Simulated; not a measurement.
# TiH2Cl2OF2: nudged elastic band

TiH2Cl2OF2, computed with RKS PBE-D4/def2-SVP.

It belongs to a series of runs on one base structure; here: band between the two ends.

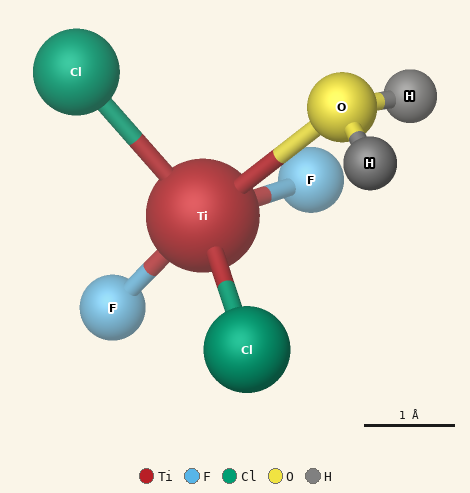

*The starting structure (ball-and-stick view, seen at a tilt). Sticks mark near contacts.*

Bond lengths as drawn: Cl–Ti 2.20 to 2.25 Å, F–Ti 1.74 to 1.76 Å, H–O 0.98 Å and O–Ti 2.31 Å.

Key numbers:

```json
{"quantity": "outcome", "value": "converged"}
{"quantity": "highest image above the start", "value": "0.775 eV"}
{"quantity": "highest image above the end", "value": "0.099 eV"}
{"quantity": "hardware", "value": "4 threads of Arm Neoverse V1, 24 GiB of memory available, shared host"}
{"quantity": "wall time", "value": "4.6 min (CPU time 17 min)"}
{"quantity": "peak memory", "value": "0.2 GiB"}
```

Remarks:

Whether the highest image is a saddle point, and of what order, was not checked.

Input file:
```yaml
crystal:
  periodic: [false, false, false]
  atoms:
    - { symbol: Ti, position_ang: [-0.053209, 0.062784, 0.007024] }
    - { symbol: F, position_ang: [0.246292, 0.088336, 1.742935] }
    - { symbol: F, position_ang: [1.597472, -0.076023, -0.52554] }
    - { symbol: Cl, position_ang: [-0.627394, 1.980447, -0.898879] }
    - { symbol: Cl, position_ang: [-0.84117, -1.808436, -0.953621] }
    - { symbol: O, position_ang: [-2.193196, 0.030481, 0.887001] }
    - { symbol: H, position_ang: [-2.576896, -0.809421, 0.558733] }
    - { symbol: H, position_ang: [-2.074999, -0.097867, 1.849549] }
basis:
  gaussian: { orbitals: def2-SVP }
hamiltonian:
  xc: pbe
  dispersion: d4
neb:
  order_check: false
  images: 9
  f_tol: 0.05
  max_iterations: 60
  final_atoms:
    - { symbol: Ti, position_ang: [-0.43167919, -0.10107379, -0.20896301] }
    - { symbol: F, position_ang: [-0.3071741, 0.90449942, 1.95493618] }
    - { symbol: F, position_ang: [1.16818228, -0.63568113, 0.22425128] }
    - { symbol: Cl, position_ang: [-0.52390939, 1.94918843, -0.99051818] }
    - { symbol: Cl, position_ang: [-0.94598605, -1.35777956, -1.93635978] }
    - { symbol: O, position_ang: [-1.79910493, -0.60721625, 0.91280197] }
    - { symbol: H, position_ang: [-2.57098857, -1.15493918, 0.68305067] }
    - { symbol: H, position_ang: [-1.11244004, 0.37330306, 2.02800286] }
  initial_path:
    images:
      - { positions_ang: [[-0.053209, 0.062784, 0.007024], [0.246292, 0.088336, 1.742935], [1.597472, -0.076023, -0.52554], [-0.627394, 1.980447, -0.898879], [-0.84117, -1.808436, -0.953621], [-2.193196, 0.030481, 0.887001], [-2.576896, -0.809421, 0.558733], [-2.074999, -0.097867, 1.849549]] }
      - { positions_ang: [[-0.04107944, 0.04875222, 0.00902973], [0.18921495, 0.07183978, 1.83365116], [1.62712054, -0.065297, -0.53149073], [-0.71767581, 1.97015378, -0.88056067], [-0.89386996, -1.83448174, -0.91976924], [-2.17729192, 0.02652324, 0.84396661], [-2.59166758, -0.77131161, 0.46551503], [-1.91785078, -0.07587767, 1.84686011]] }
      - { positions_ang: [[-0.02894987, 0.03472044, 0.01103546], [0.1321379, 0.05534355, 1.92436733], [1.65676908, -0.05457101, -0.53744147], [-0.80795761, 1.95986055, -0.86224234], [-0.94656992, -1.86052747, -0.88591748], [-2.16138783, 0.02256548, 0.80093223], [-2.60643916, -0.73320221, 0.37229707], [-1.76070257, -0.05388834, 1.84417122]] }
      - { positions_ang: [[-0.01682031, 0.02068865, 0.01304119], [0.07506084, 0.03884733, 2.01508349], [1.68641761, -0.04384501, -0.5433922], [-0.89823942, 1.94956733, -0.84392401], [-0.99926988, -1.88657321, -0.85206573], [-2.14548375, 0.01860773, 0.75789784], [-2.62121074, -0.69509282, 0.2790791], [-1.60355435, -0.031899, 1.84148232]] }
      - { positions_ang: [[-0.00469075, 0.00665687, 0.01504691], [0.01798379, 0.02235111, 2.10579966], [1.71606615, -0.03311901, -0.54934294], [-0.98852123, 1.9392741, -0.82560569], [-1.05196984, -1.91261894, -0.81821397], [-2.12957967, 0.01464997, 0.71486346], [-2.63598232, -0.65698343, 0.18586114], [-1.44640614, -0.00990967, 1.83879343]] }
      - { positions_ang: [[0.00743882, -0.00737491, 0.01705264], [-0.03909326, 0.00585488, 2.19651582], [1.74571469, -0.02239301, -0.55529367], [-1.07880303, 1.92898088, -0.80728736], [-1.1046698, -1.93866468, -0.78436221], [-2.11367558, 0.01069221, 0.67182907], [-2.6507539, -0.61887403, 0.09264317], [-1.28925792, 0.01207966, 1.83610454]] }
      - { positions_ang: [[-0.08038478, -0.02611468, -0.02815049], [-0.09270943, 0.18558379, 2.14819989], [1.63020821, -0.14505064, -0.39938468], [-0.96782431, 1.93302239, -0.84393352], [-1.07293305, -1.82248766, -1.01476172], [-2.05076145, -0.11288948, 0.72002365], [-2.63480084, -0.72608706, 0.21072467], [-1.25389435, 0.08432434, 1.8744842]] }
      - { positions_ang: [[-0.16820839, -0.04485446, -0.07335362], [-0.1463256, 0.3653127, 2.09988396], [1.51470172, -0.26770826, -0.24347569], [-0.85684558, 1.9370639, -0.88057969], [-1.0411963, -1.70631063, -1.24516124], [-1.98784732, -0.23647117, 0.76821823], [-2.61884777, -0.83330009, 0.32880617], [-1.21853077, 0.15656902, 1.91286387]] }
      - { positions_ang: [[-0.25603199, -0.06359424, -0.11855675], [-0.19994177, 0.54504161, 2.05156804], [1.39919524, -0.39036588, -0.0875667], [-0.74586685, 1.94110541, -0.91722585], [-1.00945955, -1.59013361, -1.47556075], [-1.92493319, -0.36005286, 0.81641281], [-2.6028947, -0.94051312, 0.44688767], [-1.18316719, 0.2288137, 1.95124353]] }
      - { positions_ang: [[-0.34385559, -0.08233401, -0.16375988], [-0.25355793, 0.72477051, 2.00325211], [1.28368876, -0.51302351, 0.06834229], [-0.63488812, 1.94514692, -0.95387202], [-0.9777228, -1.47395659, -1.70596026], [-1.86201906, -0.48363455, 0.86460739], [-2.58694164, -1.04772615, 0.56496917], [-1.14780361, 0.30105838, 1.9896232]] }
      - { positions_ang: [[-0.43167919, -0.10107379, -0.20896301], [-0.3071741, 0.90449942, 1.95493618], [1.16818228, -0.63568113, 0.22425128], [-0.52390939, 1.94918843, -0.99051818], [-0.94598605, -1.35777956, -1.93635978], [-1.79910493, -0.60721625, 0.91280197], [-2.57098857, -1.15493918, 0.68305067], [-1.11244004, 0.37330306, 2.02800286]] }
```

Launched with:
```bash
dft run input.yaml --threads 4 --pin off --max-ram 5120MiB --backend cpu --events-out ev --progress --plain --runs-dir out
```

Log:
```
Engine: dft, aarch64-unknown-linux-gnu
Functional definition: PBE
  parameter kappa = 0.804
  parameter beta = 0.06672455060314922
  exchange = pbe_x(kappa = kappa, mu = beta*pi^2/3)
  correlation = pbe_c(beta = beta)
1325 factors; their error is unknown
mean field evaluation 1: about -55634.8086 eV, gradient 6.8e1 eV
mean field evaluation 2: about -55337.3988 eV, gradient 4.2e2 eV
mean field evaluation 4: about -55628.5450 eV, gradient 8.6e1 eV
mean field evaluation 8: about -55642.3362 eV, gradient 1.7e0 eV
mean field evaluation 16: about -55642.2861 eV, gradient 4.0e-4 eV
mean field -55642.28610146 eV, -2044.8162985325 hartree, gradient 2.0e-5 eV, S^2 0.000000; 0 other end points of the search recorded, 0 dependent functions left out
the calculation of the forces begins
reference -55642.28620462 eV, -2044.8163023235 hartree; 42, 42 occupied and 77, 77 virtual orbitals, 1325 factors
1325 factors; their error is unknown
mean field evaluation 32: about -55641.6106 eV, gradient 1.4e-5 eV
mean field -55641.61060063 eV, -2044.7914743351 hartree, gradient 1.4e-5 eV, S^2 0.000000; 0 other end points of the search recorded, 0 dependent functions left out
[... from here on the field's lines of each further geometry are left out, up to the last ...]
NEB iter   1: max|band force component| = 3.710e0 eV/Å  barrier→ = 3.5686 eV  barrier← = 2.8922 eV  Δτ_max = 0.2000 Å  (472 SCF iters)
NEB iter   2: max|band force component| = 2.039e0 eV/Å  barrier→ = 1.7512 eV  barrier← = 1.0748 eV  Δτ_max = 0.2000 Å  (342 SCF iters)
NEB iter   3: max|band force component| = 2.179e0 eV/Å  barrier→ = 1.1916 eV  barrier← = 0.5151 eV  Δτ_max = 0.1007 Å  (337 SCF iters)
NEB iter   4: max|band force component| = 1.232e0 eV/Å  barrier→ = 0.8904 eV  barrier← = 0.2139 eV  Δτ_max = 0.0997 Å  (300 SCF iters)
NEB iter   5: max|band force component| = 9.958e-1 eV/Å  barrier→ = 0.8498 eV  barrier← = 0.1733 eV  Δτ_max = 0.0993 Å  (303 SCF iters)
NEB iter   6: max|band force component| = 8.940e-1 eV/Å  barrier→ = 0.8358 eV  barrier← = 0.1594 eV  Δτ_max = 0.0998 Å  (301 SCF iters)
NEB iter   7: max|band force component| = 7.484e-1 eV/Å  barrier→ = 0.8242 eV  barrier← = 0.1478 eV  Δτ_max = 0.0996 Å  (307 SCF iters)
NEB iter   8: max|band force component| = 6.775e-1 eV/Å  barrier→ = 0.7922 eV  barrier← = 0.1158 eV  Δτ_max = 0.1002 Å  (310 SCF iters)
NEB iter   9: max|band force component| = 6.583e-1 eV/Å  barrier→ = 0.7913 eV  barrier← = 0.1149 eV  Δτ_max = 0.0988 Å  (310 SCF iters)
NEB iter  10: max|band force component| = 3.900e-1 eV/Å  barrier→ = 0.7807 eV  barrier← = 0.1042 eV  CI = image 8  Δτ_max = 0.0992 Å  (302 SCF iters)
NEB iter  11: max|band force component| = 4.100e-1 eV/Å  barrier→ = 0.7985 eV  barrier← = 0.1221 eV  CI = image 8  Δτ_max = 0.0987 Å  (308 SCF iters)
NEB iter  12: max|band force component| = 1.833e-1 eV/Å  barrier→ = 0.7881 eV  barrier← = 0.1117 eV  CI = image 8  Δτ_max = 0.1164 Å  (302 SCF iters)
NEB iter  13: max|band force component| = 1.657e-1 eV/Å  barrier→ = 0.7797 eV  barrier← = 0.1033 eV  CI = image 8  Δτ_max = 0.0460 Å  (308 SCF iters)
NEB iter  14: max|band force component| = 2.378e-1 eV/Å  barrier→ = 0.7763 eV  barrier← = 0.0999 eV  CI = image 8  Δτ_max = 0.0196 Å  (289 SCF iters)
NEB iter  15: max|band force component| = 7.243e-2 eV/Å  barrier→ = 0.7756 eV  barrier← = 0.0992 eV  CI = image 8  Δτ_max = 0.0230 Å  (281 SCF iters)
the calculation of the forces begins
reference -55641.57884005 eV, -2044.7903071549 hartree; 42, 42 occupied and 77, 77 virtual orbitals, 1325 factors
1325 factors; their error is unknown
mean field evaluation 1344: about -55633.8262 eV, gradient 6.8e1 eV
mean field -55641.51598056 eV, -2044.7879971113 hartree, gradient 2.3e-5 eV, S^2 0.000000; 1 other end points of the search recorded, 0 dependent functions left out
the calculation of the forces begins
reference -55641.51608704 eV, -2044.7880010245 hartree; 42, 42 occupied and 77, 77 virtual orbitals, 1325 factors
NEB iter  16: max|band force component| = 3.694e-2 eV/Å  barrier→ = 0.7753 eV  barrier← = 0.0989 eV  CI = image 8  Δτ_max = 0.0000 Å  (555 SCF iters)
```

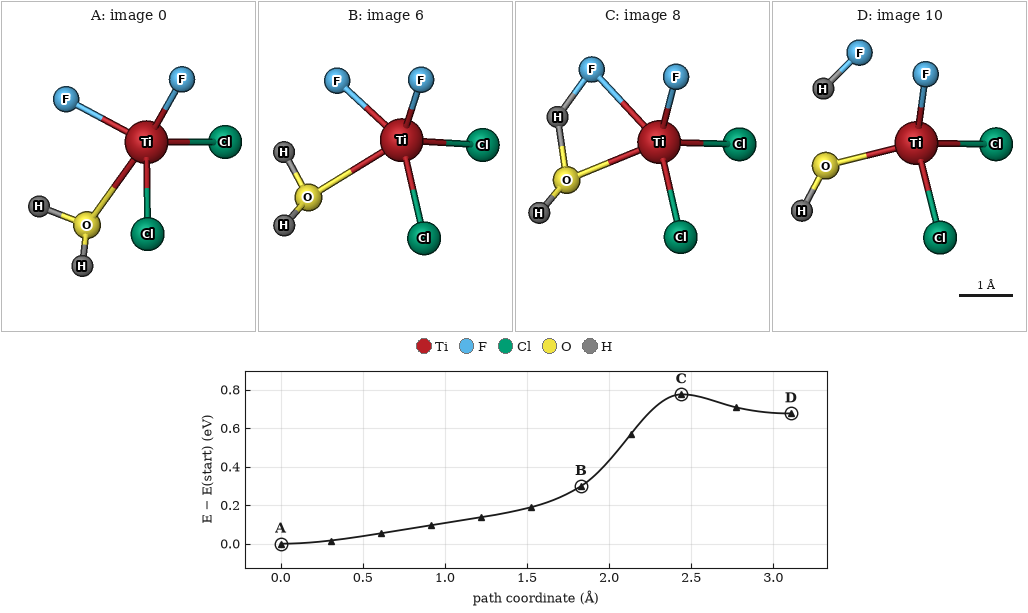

*Images of the last band (counted from 0; ball-and-stick, seen at a tilt) above the energy along the path; the line is a cubic interpolation that uses the forces.*

The highest image is number 8, 0.775 eV above the start and 0.099 eV above the end (the climbing image); the end lies 0.676 eV above the start. The path is 3.11 Å long. The band converged in 16 iterations.

```
Total energy: -55641.74226352 eV, -2044.7963128567 hartree
Atom 0 at    -0.371981     0.038879    -0.133872 Å, force     0.000573     0.006310     0.013334 eV/Å
Atom 1 at    -0.323706     0.744585     1.851587 Å, force    -0.001672     0.002899    -0.009996 eV/Å
Atom 2 at     1.245657    -0.544904     0.114156 Å, force    -0.000034    -0.000259    -0.002185 eV/Å
Atom 3 at    -0.389975     2.004324    -1.083849 Å, force     0.000552     0.001700     0.000405 eV/Å
Atom 4 at    -1.037675    -1.347389    -1.720467 Å, force    -0.000166    -0.000533    -0.000686 eV/Å
Atom 5 at    -1.947854    -0.417928     0.929752 Å, force     0.022846    -0.003297    -0.012716 eV/Å
Atom 6 at    -2.429390    -1.262784     0.883648 Å, force    -0.009881     0.008783     0.016493 eV/Å
Atom 7 at    -1.268177     0.155518     1.826249 Å, force    -0.012219    -0.015603    -0.004649 eV/Å
Dipole moment:    -0.405244    -0.319568     0.251898 e Å
this run last wrote the band of iteration 16 to [file]
```

The last band as extended XYZ (Å, eV, eV/Å):
```
8
Properties=species:S:1:pos:R:3:forces:R:3 image=0 energy=-55642.51750
Ti   -0.0532    0.0628    0.0070   -0.0018   0.0040  -0.0101
F     0.2463    0.0883    1.7429   -0.0056   0.0014   0.0214
F     1.5975   -0.0760   -0.5255    0.0126  -0.0004  -0.0102
Cl   -0.6274    1.9804   -0.8989    0.0004  -0.0015  -0.0037
Cl   -0.8412   -1.8084   -0.9536   -0.0051   0.0013  -0.0023
O    -2.1932    0.0305    0.8870   -0.0020  -0.0252   0.0082
H    -2.5769   -0.8094    0.5587    0.0047   0.0142  -0.0006
H    -2.0750   -0.0979    1.8495   -0.0032   0.0062  -0.0027
8
Properties=species:S:1:pos:R:3:forces:R:3 image=1 energy=-55642.50113
Ti   -0.0788    0.0888    0.0069    0.0055  -0.0090  -0.0022
F     0.2019    0.2354    1.7460    0.0162  -0.0481   0.0054
F     1.5801   -0.1701   -0.4501    0.0098   0.0295  -0.0258
Cl   -0.5577    1.9917   -0.9660   -0.0248  -0.0048   0.0201
Cl   -0.9139   -1.7175   -1.0595    0.0231  -0.0295   0.0337
O    -2.1782   -0.0349    0.9123   -0.0089   0.0228  -0.0099
H    -2.5312   -0.8947    0.6004   -0.0107   0.0258  -0.0120
H    -2.0454   -0.1283    1.8771   -0.0102   0.0134  -0.0094
8
Properties=species:S:1:pos:R:3:forces:R:3 image=2 energy=-55642.46383
Ti   -0.1070    0.1144    0.0034    0.0079  -0.0099  -0.0004
F     0.1577    0.3923    1.7346    0.0268  -0.0616   0.0110
F     1.5506   -0.2592   -0.3699    0.0174   0.0378  -0.0380
Cl   -0.4862    1.9987   -1.0375   -0.0351  -0.0055   0.0256
Cl   -0.9782   -1.6322   -1.1543    0.0289  -0.0430   0.0462
O    -2.1514   -0.1059    0.9403   -0.0135   0.0343  -0.0121
H    -2.4974   -0.9741    0.6436   -0.0137   0.0357  -0.0202
H    -2.0112   -0.1638    1.9070   -0.0186   0.0121  -0.0121
8
Properties=species:S:1:pos:R:3:forces:R:3 image=3 energy=-55642.42186
Ti   -0.1368    0.1372   -0.0056    0.0104  -0.0078   0.0024
F     0.1047    0.5456    1.7094    0.0337  -0.0510   0.0133
F     1.5119   -0.3405   -0.2864    0.0211   0.0355  -0.0410
Cl   -0.4172    2.0002   -1.1102   -0.0335  -0.0046   0.0202
Cl   -1.0379   -1.5491   -1.2441    0.0233  -0.0437   0.0488
O    -2.1161   -0.1804    0.9675   -0.0124   0.0364  -0.0149
H    -2.4644   -1.0575    0.7020   -0.0137   0.0381  -0.0278
H    -1.9674   -0.1851    1.9347   -0.0290  -0.0029  -0.0010
8
Properties=species:S:1:pos:R:3:forces:R:3 image=4 energy=-55642.38079
Ti   -0.1687    0.1542   -0.0224    0.0117  -0.0053   0.0087
F     0.0322    0.6780    1.6750    0.0438  -0.0276   0.0089
F     1.4657   -0.4133   -0.1954    0.0262   0.0348  -0.0465
Cl   -0.3535    1.9994   -1.1758   -0.0199  -0.0042   0.0070
Cl   -1.0868   -1.4682   -1.3348    0.0114  -0.0391   0.0529
O    -2.0822   -0.2539    0.9868   -0.0029   0.0386  -0.0133
H    -2.4291   -1.1477    0.7877   -0.0139   0.0349  -0.0392
H    -1.9007   -0.1782    1.9461   -0.0564  -0.0321   0.0216
8
Properties=species:S:1:pos:R:3:forces:R:3 image=5 energy=-55642.32824
Ti   -0.2048    0.1566   -0.0459    0.0262   0.0106   0.0111
F    -0.0614    0.7581    1.6479    0.0685  -0.0048  -0.0082
F     1.4129   -0.4770   -0.0960    0.0466   0.0458  -0.0760
Cl   -0.3204    2.0019   -1.2084    0.0183   0.0003  -0.0186
Cl   -1.1053   -1.3987   -1.4356   -0.0091  -0.0286   0.0830
O    -2.0649   -0.3115    0.9864   -0.0017   0.0128   0.0139
H    -2.3920   -1.2296    0.9081   -0.0143   0.0228  -0.0673
H    -1.7871   -0.1296    1.9107   -0.1345  -0.0589   0.0621
8
Properties=species:S:1:pos:R:3:forces:R:3 image=6 energy=-55642.21850
Ti   -0.2464    0.1352   -0.0629    0.1086   0.0875   0.0553
F    -0.1584    0.7705    1.6642    0.1594   0.0041  -0.1328
F     1.3552   -0.5301    0.0135    0.1184   0.0406  -0.1299
Cl   -0.3402    2.0053   -1.1818    0.0745   0.0307  -0.0604
Cl   -1.0789   -1.3585   -1.5424   -0.0314   0.0147   0.1642
O    -2.0473   -0.3402    0.9668   -0.0808   0.0293   0.0059
H    -2.3826   -1.2566    0.9872    0.0225  -0.0046   0.0205
H    -1.6246   -0.0552    1.8224   -0.3711  -0.2024   0.0774
8
Properties=species:S:1:pos:R:3:forces:R:3 image=7 energy=-55641.94662
Ti   -0.3059    0.0930   -0.0879    0.2418   0.2268   0.1802
F    -0.2516    0.7579    1.7430    0.2605  -0.0152  -0.3703
F     1.2931   -0.5488    0.0873    0.1763  -0.0045  -0.1095
Cl   -0.3730    2.0032   -1.1302    0.0683   0.0600  -0.0787
Cl   -1.0509   -1.3484   -1.6415   -0.0348   0.0836   0.2349
O    -1.9899   -0.3709    0.9598   -0.1239   0.1459   0.0968
H    -2.4043   -1.2536    0.9599    0.0791   0.0156   0.2281
H    -1.4406    0.0378    1.7768   -0.6672  -0.5121  -0.1815
8
Properties=species:S:1:pos:R:3:forces:R:3 image=8 energy=-55641.74216
Ti   -0.3720    0.0389   -0.1339    0.0006   0.0063   0.0133
F    -0.3237    0.7446    1.8516   -0.0017   0.0029  -0.0100
F     1.2457   -0.5449    0.1142    0.0000  -0.0003  -0.0022
Cl   -0.3900    2.0043   -1.0838    0.0006   0.0017   0.0004
Cl   -1.0377   -1.3474   -1.7205   -0.0002  -0.0005  -0.0007
O    -1.9479   -0.4179    0.9298    0.0228  -0.0033  -0.0127
H    -2.4294   -1.2628    0.8836   -0.0099   0.0088   0.0165
H    -1.2682    0.1555    1.8262   -0.0122  -0.0156  -0.0046
8
Properties=species:S:1:pos:R:3:forces:R:3 image=9 energy=-55641.80927
Ti   -0.4253   -0.0274   -0.1812   -0.0379  -0.0401  -0.0328
F    -0.3283    0.8249    1.9237   -0.0267   0.0399   0.0499
F     1.1850   -0.5908    0.1682   -0.0396  -0.0279   0.0316
Cl   -0.4284    1.9904   -1.0364   -0.0301  -0.0113   0.0200
Cl   -1.0047   -1.3444   -1.8416    0.0120  -0.0102  -0.0738
O    -1.8817   -0.4994    0.9020    0.0587  -0.0398   0.0057
H    -2.4786   -1.2587    0.7885   -0.0280  -0.0004  -0.0580
H    -1.1611    0.2758    1.9441    0.0916   0.0899   0.0573
8
Properties=species:S:1:pos:R:3:forces:R:3 image=10 energy=-55641.84104
Ti   -0.4317   -0.1011   -0.2090    0.0090   0.0027   0.0021
F    -0.3072    0.9045    1.9549    0.0010  -0.0037   0.0025
F     1.1682   -0.6357    0.2243   -0.0007  -0.0013  -0.0028
Cl   -0.5239    1.9492   -0.9905   -0.0016  -0.0055  -0.0103
Cl   -0.9460   -1.3578   -1.9364    0.0017   0.0075  -0.0040
O    -1.7991   -0.6072    0.9128   -0.0219  -0.0062   0.0155
H    -2.5710   -1.1549    0.6831    0.0166   0.0072  -0.0014
H    -1.1124    0.3733    2.0280   -0.0040  -0.0007  -0.0014
```
